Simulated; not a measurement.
## What KBiO3 (model cell, started as cubic perovskite with Bi in the octahedra) distorts into

Aim: this structure of KBiO3 (model cell, started as cubic perovskite with Bi in the octahedra) is to be tested for unstable modes, and one is followed downhill.

Calculated with an electronic-structure code; DFT PBEsol, scalar-relativistic, plane waves, PAW; PAW set soft_1.

The structure was built from a prototype and need not be the compound's stable phase.

**1. The starting structure**

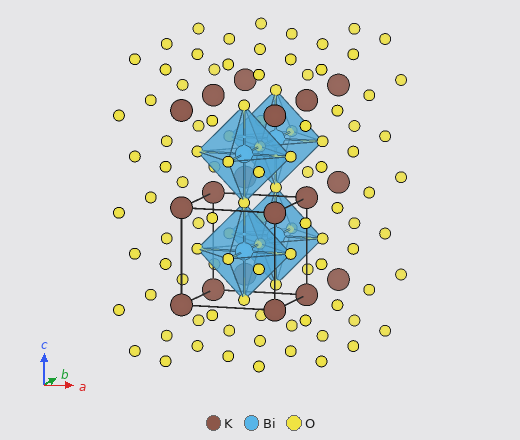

The cell as given, slightly off an axis (potassium brown, bismuth blue, oxygen yellow). 1×2×2 cells are drawn. Some periodic images of atoms are drawn too.

**2. Phonons on a q mesh**

The cell comes from relaxations at this level that are not shown. Stability and thermal properties need the whole zone. Linear response on a 4×4×4 q mesh gives force constants as far as a supercell of that size would.

Contents of input.yaml:

```yaml
crystal:
  lattice:
    - [4.2031162942, 0.0, 0.0]
    - [0.0, 4.2031162942, 0.0]
    - [0.0, 0.0, 4.2031162942]
  atoms:
    - { symbol: K, position: [0.0, 0.0, 0.0] }
    - { symbol: Bi, position: [0.5, 0.5, 0.5] }
    - { symbol: O, position: [0.5, 0.5, 0.0] }
    - { symbol: O, position: [0.5, 0.0, 0.5] }
    - { symbol: O, position: [0.0, 0.5, 0.5] }
kpoints:
  mp_grid: { grid: [8, 8, 8] }
hamiltonian:
  xc: pbesol
  pseudopotentials: { kind: paw, paw: { folder: soft_1 }, xc_functional: pbe }
scf:
  occupations: { method: methfessel_paxton, width: 0.2 }
output:
  eigenvalues: true
phonons:
  method: dfpt
  qmesh: [4, 4, 4]
  temperatures: { t_max: 1000, t_step: 50 }
  qpath:
    path:
      - [[0.0, 0.0, 0.0], [0.0, 0.5, 0.0], [0.5, 0.5, 0.0], [0.0, 0.0, 0.0], [0.5, 0.5, 0.5], [0.0, 0.5, 0.0]]
      - [[0.5, 0.5, 0.5], [0.5, 0.5, 0.0]]
    npoints: 10
```

Run with:

```bash
$ dft run input.yaml --threads 4 --pin off --max-ram 16384MiB --backend cpu --events-out ev --progress --plain --runs-dir out
```

Numbers of over 12 decimals in the logs are rounded to 6 here.

Log:

```text
Engine: dft, aarch64-unknown-linux-gnu
Pseudopotentials: kind: paw
Pseudopotential: K, paw, valence charge 9, recommended cutoff 420 eV (normal), soft_1/K.paw
Pseudopotential: Bi, paw, valence charge 15, recommended cutoff 420 eV (normal), soft_1/Bi.paw
Pseudopotential: O, paw, valence charge 6, recommended cutoff 420 eV (normal), soft_1/O.paw
Functional definition: PBEsol
  exchange = pbesol_x
  correlation = pbesol_c
Crystal: 5 atoms, lattice volume = 74.253 Å³
Basis set: ecut = 420 eV, 1419 PW (Γ), exchange–correlation on 60×60×60 points (8 copies of the dense FFT grid, shifted against one another)
Bands: 26, of which v1, the nominal top of the filled ones, is band 21 counted from 1 (20 counted from 0)
Symmetry: 48 space group operations
k-points: 35 of 512
Non-local potential: K, projectors of the file, l = 0: 3, l = 1: 2, l = 2: 2
Non-local potential: Bi, projectors of the file, l = 0: 2, l = 1: 2, l = 2: 2, l = 3: 1
Non-local potential: O, projectors of the file, l = 0: 2, l = 1: 2, l = 2: 1
PAW form: soft (Blöchl's): semilocal exchange-correlation on the pseudo side does not see the compensation charge
PAW frozen core: K, regenerated for the run's functional, and the local potential with it (the file was generated under x = pbe(κ = 0.804, μ = 0.219515), c = pbe(β = 0.066725))
PAW frozen core: Bi, regenerated for the run's functional, and the local potential with it (the file was generated under x = pbe(κ = 0.804, μ = 0.219515), c = pbe(β = 0.066725))
PAW frozen core: O, regenerated for the run's functional, and the local potential with it (the file was generated under x = pbe(κ = 0.804, μ = 0.219515), c = pbe(β = 0.066725))
PAW one-centre angular grid: K, 110 points (default); XC on 64 Gauss nodes
PAW one-centre angular grid: Bi, 590 points (default); XC on 64 Gauss nodes
PAW one-centre angular grid: O, 110 points (default); XC on 64 Gauss nodes
Initial density: superposition of atomic densities (chi_scale 0.1, normalization cell, long waves kept (reshape's long-wave potential 0.00 eV rms))
Initial wavefunctions: pseudopotential atomic-orbital guess
Functional: x = pbesol(κ = 0.804, μ = 0.123457), c = pbesol(β = 0.046)
SCF iter   1: F=—  HF=-15442.248952 eV  |F-HF|=—  |Δ(HF+E_count)|=         —  Δρ=6.09e-2  dr2=2.82e0  ethr=3.10e-3  ⟨swp⟩=5.5  Hψ=4237  notcnv=0
preconditioner: auto → Kerker (q_TF=auto, 2.481 Å⁻¹)  [metal: Δε(μ)=0.042 eV  Ē_g=17.390 eV  σ=0.200 eV  W_gap=0.17  n_scr=18 (ndim 8)  ℏωp=27.3 eV  f_vac=0.000  D(μ)=1.74/eV (n_scr^D=6)]
SCF iter   2: F=—  HF=-15441.640505 eV  |F-HF|=—  |Δ(HF+E_count)|=   6.08e-1  S|Δr|=    0.00e0  Δρ=3.46e-2  dr2=1.32e0  ethr=3.10e-3  ⟨swp⟩=2.1  Hψ=1458  notcnv=0  defer=28
SCF iter   3: F=—  HF=-15441.118084 eV  |F-HF|=—  |Δ(HF+E_count)|=   5.22e-1  S|Δr|=    0.00e0  Δρ=9.30e-3  dr2=1.81e-1  ethr=3.10e-3  ⟨swp⟩=3.2  Hψ=2010  notcnv=0  defer=28
SCF iter   4: F=—  HF=-15441.041006 eV  |F-HF|=—  |Δ(HF+E_count)|=   7.71e-2  S|Δr|=    0.00e0  Δρ=4.07e-3  dr2=2.54e-2  ethr=4.31e-4  ⟨swp⟩=2.5  Hψ=1387  notcnv=0  defer=26
SCF iter   5: F=—  HF=-15441.032849 eV  |F-HF|=—  |Δ(HF+E_count)|=   8.16e-3  S|Δr|=    0.00e0  Δρ=1.32e-3  dr2=2.00e-3  ethr=6.06e-5  ⟨swp⟩=2.1  Hψ=1261  notcnv=0  defer=26
SCF iter   6: F=—  HF=-15441.033432 eV  |F-HF|=—  |Δ(HF+E_count)|=   5.84e-4  S|Δr|=    0.00e0  Δρ=2.43e-4  dr2=4.31e-5  ethr=4.76e-6  ⟨swp⟩=2.0  Hψ=1297  notcnv=0  defer=26
SCF iter   7: F=—  HF=-15441.033510 eV  |F-HF|=—  |Δ(HF+E_count)|=   7.71e-5  S|Δr|=    0.00e0  Δρ=6.30e-5  dr2=3.19e-6  ethr=1.03e-7  ⟨swp⟩=2.9  Hψ=1664  notcnv=0  defer=26
SCF iter   8: F=—  HF=-15441.033520 eV  |F-HF|=—  |Δ(HF+E_count)|=   1.01e-5  S|Δr|=    0.00e0  Δρ=2.15e-5  dr2=4.24e-7  ethr=7.60e-9  ⟨swp⟩=2.4  Hψ=1560  notcnv=0  defer=24
SCF iter   9: F=—  HF=-15441.033521 eV  |F-HF|=—  |Δ(HF+E_count)|=   9.30e-7  S|Δr|=    0.00e0  Δρ=5.43e-6  dr2=2.79e-8  ethr=1.01e-9  ⟨swp⟩=2.3  Hψ=1510  notcnv=0  defer=24
SCF iter  10: F=—  HF=-15441.033521 eV  |F-HF|=—  |Δ(HF+E_count)|=   1.64e-8  S|Δr|=    0.00e0  Δρ=1.07e-6  dr2=6.56e-10  ethr=6.64e-11  ⟨swp⟩=2.3  Hψ=1613  notcnv=0  defer=24
SCF iter  11: F=—  HF=-15441.033521 eV  |F-HF|=—  |Δ(HF+E_count)|=  6.04e-10  S|Δr|=    0.00e0  Δρ=2.08e-7  dr2=2.03e-11  ethr=1.56e-12  ⟨swp⟩=2.0  Hψ=1601  notcnv=0  defer=24
SCF iter  12: F=-15441.033521 eV  HF=-15441.033521 eV  |F-HF|=5.46e-12  |Δ(HF+E_count)|=  6.00e-11  S|Δr|=    0.00e0  Δρ=5.29e-8  dr2=1.44e-12  ethr=1.00e-12  ⟨swp⟩=11.1  Hψ=4733  notcnv=0
SCF 1 converged in 12 iterations: F = -15441.033521 eV  dr2 = 1.44e-12
  greatest PAW one-centre occupation: 0.993 electrons in one spin orbital (limit 2), on the Bi atom at site 1 (counted from 0), in its partial waves of l = 2
Initial density: read from a saved state, or passed on in memory by an earlier SCF of this step, an earlier step, the calling program or the single point that the run made first
iter 1 solved again at ethr=2.23e-8 eV; its pass at ethr=3.10e-3 eV (dr2=9.35e-6 eV) is discarded
SCF iter   1: F=—  HF=-15441.033523 eV  |F-HF|=—  |Δ(HF+E_count)|=         —  Δρ=4.14e-7  dr2=7.69e-11  ethr=2.23e-8  ⟨swp⟩=3.8  Hψ=7232  notcnv=0
eigensolver tolerance schedule: the retry pair's looser diagonalisation over-reported the residual by 121474.55 of it (diagonalisation noise at 6.82 of the residual, at the tolerance the schedule requests for it); recorded, not acted on — ethr = c·dr2/N_el stays at c = 1.0e-1
preconditioner: auto → LDOS  [metal: Δε(μ)=0.052 eV  Ē_g=18.650 eV  σ=0.200 eV  W_gap=0.22  n_scr=18 (ndim 8)  ℏωp=27.9 eV  f_vac=0.023  D(μ)=2.36/eV (n_scr^D=18)  β→1.0]
SCF iter   2: F=—  HF=-15441.033521 eV  |F-HF|=—  |Δ(HF+E_count)|=   1.99e-6  S|Δr|=    0.00e0  Δρ=5.74e-7  dr2=1.48e-10  ethr=1.00e-12  ⟨swp⟩=3.4  Hψ=1974  notcnv=0
SCF iter   3: F=—  HF=-15441.033521 eV  |F-HF|=—  |Δ(HF+E_count)|=  3.64e-11  S|Δr|=    0.00e0  Δρ=2.59e-7  dr2=3.01e-11  ethr=1.00e-12  ⟨swp⟩=1.0  Hψ=910  notcnv=0
SCF iter   4: F=—  HF=-15441.033521 eV  |F-HF|=—  |Δ(HF+E_count)|=  1.82e-12  S|Δr|=    0.00e0  Δρ=1.82e-7  dr2=1.53e-11  ethr=1.00e-12  ⟨swp⟩=1.0  Hψ=910  notcnv=0
SCF iter   5: F=-15441.033521 eV  HF=-15441.033521 eV  |F-HF|=1.82e-12  |Δ(HF+E_count)|=    0.00e0  S|Δr|=    0.00e0  Δρ=6.85e-8  dr2=2.14e-12  ethr=1.00e-12  ⟨swp⟩=2.8  Hψ=1901  notcnv=0
SCF 2 converged in 5 iterations: F = -15441.033521 eV  dr2 = 2.14e-12
phonons: the bands overlap, so this run is a metal and interpolates without the dipole-dipole term. If the crystal is really an insulator or semiconductor, its LO-TO splitting is missing
NSCF: frozen V_eff on 35 k-points
NSCF: frozen V_eff on 125 k-points
DFPT response loops at q = (0, 0, 0) (fractional): preconditioner auto → Kerker (q_TF=auto, 2.481 Å⁻¹) (partly filled bands, converged f_vac=0.023); β = 1.00, the filter's whole step (`scf.mixing.beta` (0.50) is not read by the response loops under this deck's `scf.mixing.preconditioner`; to damp them name `kerker` or `kerker_dos`, under which they read `scf.mixing.beta`, and type it under 1.00, their step now; both keys bind the ground state too); Broyden in place of MSR1
NSCF: frozen V_eff on 400 k-points
DFPT response loops at q = (0, 0, 0.25) (fractional): mixed as the last ones told, above
NSCF: frozen V_eff on 250 k-points
DFPT response loops at q = (0, 0, -0.5) (fractional): mixed as the last ones told, above
NSCF: frozen V_eff on 640 k-points
DFPT response loops at q = (0, 0.25, 0.25) (fractional): mixed as the last ones told, above
NSCF: frozen V_eff on 400 k-points
DFPT response loops at q = (0, 0.25, -0.5) (fractional): mixed as the last ones told, above
NSCF: frozen V_eff on 250 k-points
DFPT response loops at q = (0, -0.5, -0.5) (fractional): mixed as the last ones told, above
NSCF: frozen V_eff on 1024 k-points
DFPT response loops at q = (0.25, 0.25, 0.25) (fractional): mixed as the last ones told, above
NSCF: frozen V_eff on 640 k-points
DFPT response loops at q = (0.25, 0.25, -0.5) (fractional): mixed as the last ones told, above
NSCF: frozen V_eff on 400 k-points
DFPT response loops at q = (0.25, -0.5, -0.5) (fractional): mixed as the last ones told, above
NSCF: frozen V_eff on 250 k-points
DFPT response loops at q = (-0.5, -0.5, -0.5) (fractional): mixed as the last ones told, above
SCF converged after 12 iterations
Stability not checked: this state was not tested for a lower state beside it, because cold or Methfessel-Paxton smearing, or corrected tetrahedra, fill the levels in a way that the test cannot read (fill_not_monotonic; see scf.lower_state_search)
Free energy (F): -15441.033521 eV
Harris-Foulkes:  -15441.033521 eV  (|F-HF|=5.46e-12)
Internal energy: -15441.030039 eV  (E = F + TS)
E sigma→0 (E₀):  -15441.032650 eV
Entropy (-TS):   -0.003482 eV (-0.696 meV/atom)
Fermi energy:    7.032246 eV
--- Per-component energies (eV) ---
  E_band       = -187.678976
  E_kinetic    = 1011.294973
  E_local      = -2816.506326  (includes V_loc(G=0)·N_el)
  E_nonlocal   = 586.818886
  E_hartree    = 1026.696765
  E_xc         = -492.650057
  E_vxc        = -563.293937  (∫ρ·V_xc dr)
  E_paw        = -11746.391600  (= ΣΔE_a)
  E_vpaw       = -459.388698  (= ΣTr[D̂ρ^β])
  E_aug_tail   = 0.002566  (compensation charges beyond the density's cutoff)
  E_ewald      = -3010.598790
  E_core_change = 0.303543  (= ΣΔE_core)
  E_smearing   = -0.003482  (= −TS)
  E_closure    = 0.000000  (closes the sum)
  Σ components = -15441.033521   (vs F -15441.033521, Δ=0.00e0)
--- Band table (eV; the first three rows and the last of 35) ---
  k-point 0: bands = [... 17 lower, 6.1580, 6.1580, 6.1835, 6.1835, 6.1835, 13.6273, 14.9932, 14.9932, ... 1 higher]
  k-point 1: bands = [... 17 lower, 6.1454, 6.1454, 6.1608, 6.1608, 6.2609, 13.8644, 15.1464, 15.1628, ... 1 higher]
  k-point 2: bands = [... 17 lower, 6.1047, 6.1047, 6.1170, 6.1170, 6.9670, 14.4301, 15.5685, 15.5876, ... 1 higher]
  k-point 34: bands = [... 17 lower, 6.0490, 7.0896, 7.0896, 7.0896, 12.3380, 12.3380, 12.3380, 12.6103, ... 1 higher]
--- Phonons (Γ-DFPT): 4 representative perturbations + reference (Σ response iterations 13) ---
  ASR residual: 2.781e-5 → 0.000e0 eV/Å²; symmetrization residual: 5.164e-6 eV/Å²
  ASR residual per site (eV/Å²): 1.26e-5 5.23e-6 2.78e-5 2.78e-5 2.78e-5
  Γ frequencies (cm⁻¹): 0.00 0.00 0.00 101.95 101.95 101.95 120.11 120.11 120.11 131.11 131.11 131.11 548.70 548.70 548.70
--- Phonons (arbitrary-q DFPT): 10 irreducible q on the 4×4×4 mesh ---
  q = [0.0000, 0.0000, 0.0000] (star 1, of the zone-centre solve; hermiticity 6.21e-7, symmetrization 2.20e-13): -0.00 0.00 0.00 101.95 101.95 101.95 120.11 120.11 120.11 131.11 131.11 131.11 548.70 548.70 548.70
  q = [0.0000, 0.0000, 0.2500] (star 6, 9 solved perturbations in 1560 linear systems a pass and spin channel, the states on 200 of 512 k-point pairs; hermiticity 8.36e-7, symmetrization 1.74e-13): 50.41 50.41 89.08 104.74 109.33 109.33 121.96 121.96 126.99 126.99 137.46 154.98 543.16 554.71 554.71
  q = [0.0000, 0.0000, -0.5000] (star 3, 9 solved perturbations in 975 linear systems a pass and spin channel, the states on 125 of 512 k-point pairs; hermiticity 2.15e-7, symmetrization 1.01e-12): 72.14 72.14 80.79 116.92 116.92 121.31 121.31 121.73 121.73 132.13 151.19 194.12 495.32 560.55 560.55
  q = [0.0000, 0.2500, 0.2500] (star 12, 9 solved perturbations in 2460 linear systems a pass and spin channel, the states on 320 of 512 k-point pairs; hermiticity 5.63e-7, symmetrization 1.70e-13): -80.94 69.91 98.56 101.19 111.85 115.62 121.29 124.45 126.97 141.15 158.98 203.49 502.02 560.85 577.31
  q = [0.0000, 0.2500, -0.5000] (star 12, 15 solved perturbations on 200 of 512 k-point pairs; hermiticity 7.77e-7, symmetrization 1.65e-14): -116.79 84.80 104.30 104.68 112.75 117.05 124.78 124.86 126.08 159.86 187.11 235.19 476.69 567.10 591.31
  q = [0.0000, -0.5000, -0.5000] (star 3, 9 solved perturbations in 975 linear systems a pass and spin channel, the states on 125 of 512 k-point pairs; hermiticity 4.56e-7, symmetrization 1.44e-13): -136.82 92.84 92.84 93.41 116.71 125.42 125.42 129.80 129.80 197.00 197.00 261.73 436.36 573.69 622.34
  q = [0.2500, 0.2500, 0.2500] (star 8, 4 solved perturbations in 1376 linear systems a pass and spin channel, the states on 512 of 512 k-point pairs; hermiticity 4.15e-7, symmetrization 6.33e-13): -92.93 -65.00 -65.00 109.47 109.47 112.67 143.49 151.14 151.14 183.13 183.13 213.40 505.87 505.87 606.95
  q = [0.2500, 0.2500, -0.5000] (star 12, 9 solved perturbations in 2460 linear systems a pass and spin channel, the states on 320 of 512 k-point pairs; hermiticity 6.15e-7, symmetrization 1.23e-13): -119.96 -109.42 -71.74 110.53 114.60 123.61 144.63 155.73 184.33 189.94 207.51 237.25 473.29 510.83 630.10
  q = [0.2500, -0.5000, -0.5000] (star 6, 9 solved perturbations in 1560 linear systems a pass and spin channel, the states on 200 of 512 k-point pairs; hermiticity 4.73e-7, symmetrization 5.32e-14): -137.82 -114.19 -114.19 120.54 120.54 122.76 148.16 187.03 187.03 215.47 215.47 250.58 435.85 502.10 643.74
  q = [-0.5000, -0.5000, -0.5000] (star 1, 4 solved perturbations in 350 linear systems a pass and spin channel, the states on 125 of 512 k-point pairs; hermiticity 1.40e-7, symmetrization 1.88e-12): -138.59 -138.59 -138.59 128.34 128.34 128.34 187.72 187.72 187.72 239.38 239.38 239.38 434.22 434.22 650.72
  sum rule: each row above includes the acoustic sum rule's correction from the zone centre's row sums; it moved no ω² by more than (0.69 cm⁻¹)²
  mesh force constants: q→R imaginary residual 6.61e-19; ASR residual 2.781e-5 → 0.000e0 eV/Å²; symmetrization residual 1.066e-14 eV/Å²
  interpolated dispersion: 62 rows × 15 modes
  density of states and harmonic sums: on the 16×16×16 q-mesh, interpolated from the force constants of a 4×4×4 supercell (no non-analytic term)
  largest difference from the sums on the solved wave vectors: F 4.55e-2 eV, S 5.41e-5 and C_V 1.65e-5 eV/K
  zero-point energy: 0.188792 eV/cell   skipped modes (ω ≤ 0): 260, of them read as no rigid motion or as one in doubt: 257 (1.634e0 modes/cell left out, lowest -138.59 cm⁻¹)   left out of the sums: 1.09e-1 of the cell's modes: C_V's classical limit lies that fraction below 3 k_B per atom; for a crystal, a wire or a layer, F and S can be off by more, and a phonons.interpolated_qmesh denser along its periods is the remedy for the sampling
```

The job ended after 10 min (4 threads of Arm Neoverse V2, shared host; peak memory 2.5 GiB; 40 min of CPU time).

This step gave:

```yaml
volume_per_atom: 14.85 Å³
gap_on_the_k_mesh: 0 eV
sum_rule_residual_before_enforcement: 2.78e-5 eV/Å²
lowest_frequency_on_the_path: -138.6 cm⁻¹
point_group: m-3m
highest_frequency_on_the_path_or_at_a_solved_wavevector: 650.7 cm⁻¹
highest_optical_mode_at_the_zone_centre_no_lo_to_term: 548.7 cm⁻¹
lowest_optical_zone_centre_mode: 102.0 cm⁻¹
lowest_mode_on_the_q_mesh_acoustic_modes_at_gamma_apart: -138.6 cm⁻¹
```

Frequencies (cm⁻¹) solved at each irreducible wavevector; negative means imaginary. Frequencies by wavevector, by row:

```csv
q in reciprocal lattice units,star,mode 1,mode 2,mode 3,mode 4,mode 13,mode 14,mode 15
0 0 0,1,0,0,0,102,548.7,548.7,548.7
0 0 0.25,6,50.4,50.4,89.1,104.7,543.2,554.7,554.7
0 0 -0.5,3,72.1,72.1,80.8,116.9,495.3,560.5,560.5
0 0.25 0.25,12,-80.9,69.9,98.6,101.2,502,560.9,577.3
0 0.25 -0.5,12,-116.8,84.8,104.3,104.7,476.7,567.1,591.3
0 -0.5 -0.5,3,-136.8,92.8,92.8,93.4,436.4,573.7,622.3
0.25 0.25 0.25,8,-92.9,-65,-65,109.5,505.9,505.9,607
0.25 0.25 -0.5,12,-120,-109.4,-71.7,110.5,473.3,510.8,630.1
0.25 -0.5 -0.5,6,-137.8,-114.2,-114.2,120.5,435.9,502.1,643.7
-0.5 -0.5 -0.5,1,-138.6,-138.6,-138.6,128.3,434.2,434.2,650.7
```

Interpolated from a 4×4×4 q mesh. Phonon branches along the path, in cm⁻¹:

```csv
point,branch 1,branch 2,branch 3,branch 4,branch 12,branch 13,branch 14,branch 15
Γ,0,0,0,102,131,549,549,549
X,72,72,81,117,194,495,560,560
M,-137,93,93,93,262,436,574,622
Γ,0,0,0,102,131,549,549,549
R,-139,-139,-139,128,239,434,434,651
X,72,72,81,117,194,495,560,560
jump to R,-139,-139,-139,128,239,434,434,651
M,-137,93,93,93,262,436,574,622
```

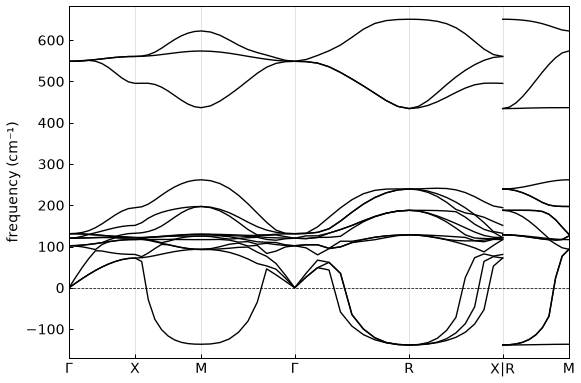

Phonon branches along the path.

Symmetry leaves 10 wavevectors to solve. The lowest mode among them, the acoustic zeros apart, lies at q = (-0.5, -0.5, -0.5) and is imaginary, 138.6i cm⁻¹, so the energy falls along it.

**3. The mode frozen in, largest atomic shift 0 Å**

The mode followed lies at q = (-0.5, -0.5, -0.5) with frequency 138.6i cm⁻¹ and is 3-fold degenerate, the softest among the wavevectors solved. At small amplitude the distorted cell has space group no. 167 by a symmetry search on the positions. The undistorted cell that holds it gives the zero of energy on the same k mesh.

System of this step: KBiO3 (model cell, started as cubic perovskite with Bi in the octahedra). The structure is cubic, space group Pm-3m (No. 221). Conventional cell: a = 4.203 Å, b = 4.203 Å, c = 4.203 Å, α = 90.00°, β = 90.00°, γ = 90.00°. K has 12 O at 2.97 Å nearest. Nearest to Bi lie 6 O at 2.10 Å. Nearest to O lie 2 Bi at 2.10 Å and 4 K at 2.97 Å. Farther neighbours and most contacts between anions are not listed.

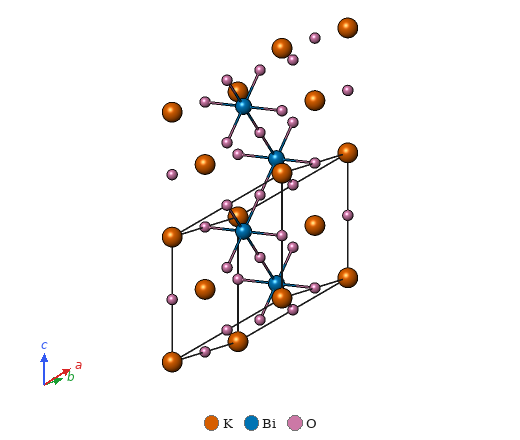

The cell of this step (potassium orange, bismuth blue, oxygen pink). 1×1×2 cells are drawn. Some periodic images of atoms are drawn too.

input.yaml, the sections that differ from step 2:

```yaml
crystal:
  lattice:
    - [4.2031162942, 4.2031162942, 0.0]
    - [4.2031162942, 0.0, 4.2031162942]
    - [4.2031162942, 0.0, -4.2031162942]
  atoms:
    - { symbol: K, position: [0.0, 0.0, 0.0] }
    - { symbol: K, position: [0.0, 0.5, 0.5] }
    - { symbol: Bi, position: [0.5, 0.25, 0.75] }
    - { symbol: Bi, position: [0.5, 0.75, 0.25] }
    - { symbol: O, position: [0.5, 0.0, 0.0] }
    - { symbol: O, position: [0.5, 0.5, 0.5] }
    - { symbol: O, position: [0.0, 0.5, 0.0] }
    - { symbol: O, position: [0.0, 0.0, 0.5] }
    - { symbol: O, position: [0.5, 0.0, 0.5] }
    - { symbol: O, position: [0.5, 0.5, 0.0] }
output:
  forces: true
  stress: true
  eigenvalues: true
# kpoints, hamiltonian, scf: as in step 2
# phonons: removed
```

Log:

```text
[...]
Crystal: 10 atoms, lattice volume = 148.506 Å³
Basis set: ecut = 420 eV, 2891 PW (Γ), exchange–correlation on 80×80×80 points (8 copies of the dense FFT grid, shifted against one another)
Bands: 52, of which v1, the nominal top of the filled ones, is band 42 counted from 1 (41 counted from 0)
Symmetry: 96 space group operations
[...]
k-points: 29 of 512
[...]
k-point 0: bands = [... 38 lower, 6.1785, 6.1785, 7.0839, 7.0839, 7.0839, 12.3456, 12.3456, 12.3456, ... 6 higher]
  k-point 1: bands = [... 38 lower, 6.1883, 6.2095, 6.9920, 6.9920, 7.0457, 11.5807, 12.6391, 12.6391, ... 6 higher]
  k-point 2: bands = [... 38 lower, 6.2996, 6.4599, 6.8127, 6.8127, 6.9386, 10.5717, 13.3767, 13.3767, ... 6 higher]
  k-point 28: bands = [... 38 lower, 6.0283, 6.0283, 6.6625, 6.6625, 9.5908, 9.5908, 14.3238, 14.3238, ... 6 higher]
[key lines of the parts left out:]
SCF converged after 9 iterations
Free energy (F): -30882.078149 eV
Fermi energy:    7.012186 eV
P = ⅓ Tr σ = 0.2827 GPa (2.827 kbar)
```

Elapsed: 3.9 s, on 4 threads; peak memory 0.57 GiB.

Numbers from this step:

```
pressure                         : 0.2827 GPa
energy from the undistorted cell : 0 meV/atom
```

The run ends at a pressure of 0.28 GPa.

(Part 1 of 3 ends here.)

[Logs are printed without paths, hosts, clocks, repeated set-up lines and the standing remarks that a program may print on its own settings, such as how far it seeks lower states.]

[Hosts, paths, dates, database ids (printed as entryN), source tags and the programs' standing remarks are cut or masked in the printed files.]
